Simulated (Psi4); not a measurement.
# wB97X/aug-cc-pVDZ run of SiH2Cl2 (SMILES [H][Si]([H])(Cl)Cl)

Aim: the vertical electron affinity of SiH2Cl2 at wB97X/aug-cc-pVDZ, from 2 runs. 

The results are computed with Psi4 1.11.

2 further runs of the same task are left out: 2 set aside as unsound or not needed.

### Step 1. The structure to begin with

SiH2Cl2 has 5 atoms, charge 0, and is taken as a singlet. As SMILES, `[H][Si]([H])(Cl)Cl`. Geometry: relaxed at GFN2-xTB.

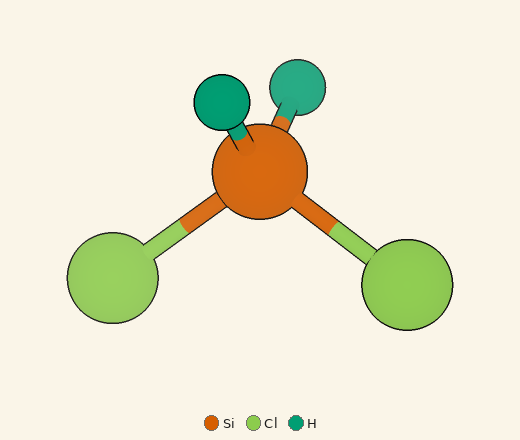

Viewed from a chosen angle; silicon orange, chlorine green, hydrogen teal.

### Step 2. Energy and forces at wB97X/aug-cc-pVDZ

Contents of cl2h2si.xyz:

```xyz
5
Cl2H2Si
Si    -0.114410     0.000100    -0.080100
Cl    -0.106910    -0.020950     1.929170
Cl     1.776060     0.014740    -0.761640
H     -0.781060     1.211900    -0.531030
H     -0.773670    -1.205780    -0.556400
```

Contents of run_ase.py:

```python
import numpy as np
from ase.calculators.psi4 import Psi4
from ase.io import read

mol = read('cl2h2si.xyz')
calc = Psi4(atoms=mol, method='wb97x', basis='aug-cc-pVDZ', memory='1600MB', num_threads=1, charge=0, multiplicity=1, label='psi4-calc')
calc.psi4.set_options({'puream': True, 'e_convergence': 1e-09, 'd_convergence': 1e-08, 'scf_type': 'pk', 'dft_radial_points': 99, 'dft_spherical_points': 590})
mol.calc = calc

forces = mol.get_forces()
print(f'energy: {mol.get_potential_energy():.6f} eV')
print('forces / eV A^-1')
print(np.round(forces, 5))
```

Run with:

```bash
$ python run_ase.py
```

psi4-calc.dat:

```text
[...]
  Running in c1 symmetry.
[...]
  Nuclear repulsion =  195.016513993426116
[...]
  Multiplicity = 1
[...]
  Nalpha       = 25
  Nbeta        = 25
[...]
    Number of basis functions: 99
[...]
   @RKS iter   1: -1211.16193198027077   -1.20776e-01   1.92881e-03 DIIS/ADIIS
[...]
   @RKS iter  10: -1211.18385191542075   -7.27596e-12   3.36980e-09 DIIS
[...]
    Orbital Energies [Eh]
    ---------------------
    Doubly Occupied:
       1A   -101.524211     2A   -101.524210     3A    -66.224675
       4A     -9.563537     5A     -9.563528     6A     -7.322651
       7A     -7.322645     8A     -7.316158     9A     -7.316151
      10A     -7.315877    11A     -7.315871    12A     -5.466183
      13A     -3.824680    14A     -3.822429    15A     -3.819474
      16A     -0.995776    17A     -0.965256    18A     -0.680604
      19A     -0.530854    20A     -0.529802    21A     -0.529488
      22A     -0.454089    23A     -0.452374    24A     -0.437682
      25A     -0.423296
[...]
  @RKS Final Energy: -1211.18385191542075
   => Energetics <=
    Nuclear Repulsion Energy =            195.0165139934261163
    One-Electron Energy =               -2061.4468943732808839
    Two-Electron Energy =                 714.7137686736497244
    DFT Exchange-Correlation Energy =     -59.4672402092158805
    Empirical Dispersion Energy =           0.0000000000000000
    VV10 Nonlocal Energy =                  0.0000000000000000
    Total Energy =                      -1211.1838519154209735
[...]
 Multipole Moments:
 ------------------------------------------------------------------------------------
     Multipole            Electronic (a.u.)      Nuclear  (a.u.)        Total (a.u.)
 ------------------------------------------------------------------------------------
 L = 1.  Multiply by 2.5417464519 to convert [e a0] to [Debye]
 Dipole X            :          2.6128451           -3.0233348           -0.4104898
 Dipole Y            :         -0.0106856            0.0115616            0.0008760
 Dipole Z            :          1.8277006           -2.1146879           -0.2869873
 Magnitude           :                                                    0.5008636
[...]
  -Total Gradient:
     Atom            X                  Y                   Z
    ------   -----------------  -----------------  -----------------
       1        0.014981923369    -0.000193438820     0.010556872944
       2        0.000324281692     0.000294140750    -0.026681855372
       3       -0.024844186045    -0.000148526214     0.009419334535
       4        0.004991551833    -0.009810751082     0.003354083073
       5        0.004904939857     0.009856931419     0.003601241895
[...]
```

The script printed:

```text
energy: -32957.991341 eV
forces / eV A^-1
[[-0.7704   0.00995 -0.54286]
 [-0.01668 -0.01513  1.37204]
 [ 1.27754  0.00764 -0.48436]
 [-0.25668  0.50449 -0.17247]
 [-0.25222 -0.50686 -0.18518]]
```

Run time: 67 s. Hardware: 1 thread of Intel Xeon 6975P-C (Granite Rapids), shared host; peak memory 1 GiB.

### Step 3. The doublet anion at the same level

Contents of job.json:

```json
{
 "schema_name": "qcschema_input",
 "schema_version": 1,
 "molecule": {
  "schema_name": "qcschema_molecule",
  "schema_version": 2,
  "symbols": ["Si", "Cl", "Cl", "H", "H"],
  "geometry": [-0.21620357, 0.00018897, -0.15136706, -0.20203062, -0.03958976, 3.64560295, 3.35626698, 0.02785456, -1.43929101, -1.47598949, 2.29015909, -1.00350126, -1.46202441, -2.27859397, -1.05144362],
  "molecular_charge": -1,
  "molecular_multiplicity": 2,
  "fix_symmetry": "c1"
 },
 "driver": "gradient",
 "model": {
  "method": "wb97x",
  "basis": "aug-cc-pVDZ"
 },
 "keywords": {
  "reference": "uks",
  "puream": true,
  "e_convergence": 1e-09,
  "d_convergence": 1e-08,
  "scf_type": "pk",
  "dft_radial_points": 99,
  "dft_spherical_points": 590,
  "maxiter": 200
 }
}
```

Run with:

```bash
$ psi4 --qcschema job.json -n 1 --memory 1600MB
```

stdout:

```text
[...]
  Running in c1 symmetry.
[...]
  Nuclear repulsion =  195.016513954006626
[...]
  Multiplicity = 2
[...]
  Nalpha       = 26
  Nbeta        = 25
[...]
    Number of basis functions: 99
[...]
   @UKS iter   1: -1211.04589902336443   -4.74276e-03   2.94399e-03 DIIS/ADIIS
[...]
   @UKS iter  25: -1211.13777372952609    1.15961e-11   6.77495e-09 DIIS
[...]
   @S^2 Observed:                7.509101765E-01
[...]
    Orbital Energies [Eh]
    ---------------------
    Alpha Occupied:
       1A   -101.383943     2A   -101.383928     3A    -66.077769
       4A     -9.423748     5A     -9.423739     6A     -7.182721
       7A     -7.182711     8A     -7.176272     9A     -7.176263
      10A     -7.176192    11A     -7.176182    12A     -5.319309
      13A     -3.677527    14A     -3.675744    15A     -3.672777
      16A     -0.857176    17A     -0.827089    18A     -0.539274
      19A     -0.392223    20A     -0.389692    21A     -0.389119
      22A     -0.316081    23A     -0.315312    24A     -0.300254
      25A     -0.282822    26A      0.043592
    Alpha Virtual:
[...]
  @UKS Final Energy: -1211.13777372952609
   => Energetics <=
    Nuclear Repulsion Energy =            195.0165139540066264
    One-Electron Energy =               -2068.4581911285845308
    Two-Electron Energy =                 721.7909692246490749
    DFT Exchange-Correlation Energy =     -59.4870657795969962
    Empirical Dispersion Energy =           0.0000000000000000
    VV10 Nonlocal Energy =                  0.0000000000000000
    Total Energy =                      -1211.1377737295258612
[...]
 Multipole Moments:
 ------------------------------------------------------------------------------------
     Multipole            Electronic (a.u.)      Nuclear  (a.u.)        Total (a.u.)
 ------------------------------------------------------------------------------------
 L = 1.  Multiply by 2.5417464519 to convert [e a0] to [Debye]
 Dipole X            :          4.1872662           -3.0233348            1.1639314
 Dipole Y            :         -0.0157071            0.0115616           -0.0041455
 Dipole Z            :          2.9280549           -2.1146879            0.8133670
 Magnitude           :                                                    1.4199716
[...]
  -Total Gradient:
     Atom            X                  Y                   Z
    ------   -----------------  -----------------  -----------------
       1        0.032938529060    -0.000248356738     0.023136433891
       2       -0.005754913503     0.000381592540    -0.036980616123
       3       -0.036598883533    -0.000178910829     0.007233484532
       4        0.004946413692    -0.010755222394     0.003314332929
       5        0.004862847379     0.010799284832     0.003571097838
[...]
```

The result, in JSON:

```text
{
 "driver": "gradient",
 "model": {
  "method": "wb97x",
  "basis": "aug-cc-pVDZ"
 },
 "success": true,
 "return_result": [0.03293852905979011, -0.0002483567381031405, 0.02313643389084451, -0.005754913502740305, 0.00038159254033494567, -0.03698061612343059, -0.03659888353335408, -0.0001789108294869275, 0.007233484532299973, 0.004946413691529608, -0.010755222394203415, 0.0033143329294270454, 0.004862847378793972, 0.010799284832470238, 0.003571097838147942],
 "properties": {
  "calcinfo_nbasis": 99,
  "calcinfo_nmo": 99,
  "calcinfo_nalpha": 26,
  "calcinfo_nbeta": 25,
  "calcinfo_natom": 5,
  "nuclear_repulsion_energy": 195.01651395400663,
  "return_energy": -1211.137773729526,
  "return_gradient": [0.03293852905979011, -0.0002483567381031405, 0.02313643389084451, -0.005754913502740305, 0.00038159254033494567, -0.03698061612343059, -0.03659888353335408, -0.0001789108294869275, 0.007233484532299973, 0.004946413691529608, -0.010755222394203415, 0.0033143329294270454, 0.004862847378793972, 0.010799284832470238, 0.003571097838147942],
  "scf_one_electron_energy": -2068.4581911285845,
  "scf_two_electron_energy": 721.7909692246491,
  "scf_xc_energy": -59.487065779596996,
  "scf_dipole_moment": [1.1639313560704916, -0.004145538537477428, 0.8133670282049947],
  "scf_total_energy": -1211.137773729526,
  "scf_total_gradient": [0.03293852905979011, -0.0002483567381031405, 0.02313643389084451, -0.005754913502740305, 0.00038159254033494567, -0.03698061612343059, -0.03659888353335408, -0.0001789108294869275, 0.007233484532299973, 0.004946413691529608, -0.010755222394203415, 0.0033143329294270454, 0.004862847378793972, 0.010799284832470238, 0.003571097838147942],
  "scf_iterations": 25
 }
}
```

It took 94 s on 1 thread of Intel Xeon 6975P-C (Granite Rapids), shared host; peak memory 0.96 GiB.

### Step 4. Outcome

At wB97X/aug-cc-pVDZ:

```
                                         quantity           value
                    singlet SiH2Cl2: total energy  -1211.18385 Eh
                   singlet SiH2Cl2: dipole moment          1.27 D
                     singlet SiH2Cl2: HOMO energy       -11.52 eV
                     singlet SiH2Cl2: LUMO energy         1.36 eV
                   singlet SiH2Cl2: HOMO–LUMO gap        12.88 eV
        singlet SiH2Cl2: largest force on an atom      1.372 eV/Å
                      doublet anion: total energy  -1211.13777 Eh
doublet anion: HOMO energy (highest over α and β)         1.19 eV
 doublet anion: LUMO energy (lowest over α and β)         3.82 eV
                              doublet anion: ⟨S²⟩           0.751
          doublet anion: largest force on an atom      2.070 eV/Å
vertical electron affinity (to the doublet anion)       -1.254 eV
```

**Reading.** The anion lies 1.25 eV (121 kJ/mol) above the neutral: the electron isn't bound at this level, and such a value depends on the basis. The largest force (singlet SiH2Cl2) is 1.37 eV/Å: the shape isn't a stationary point for this species at this level. The HOMO (doublet anion) lies at positive energy, 1.19 eV; only total energies tell whether the electron is bound.
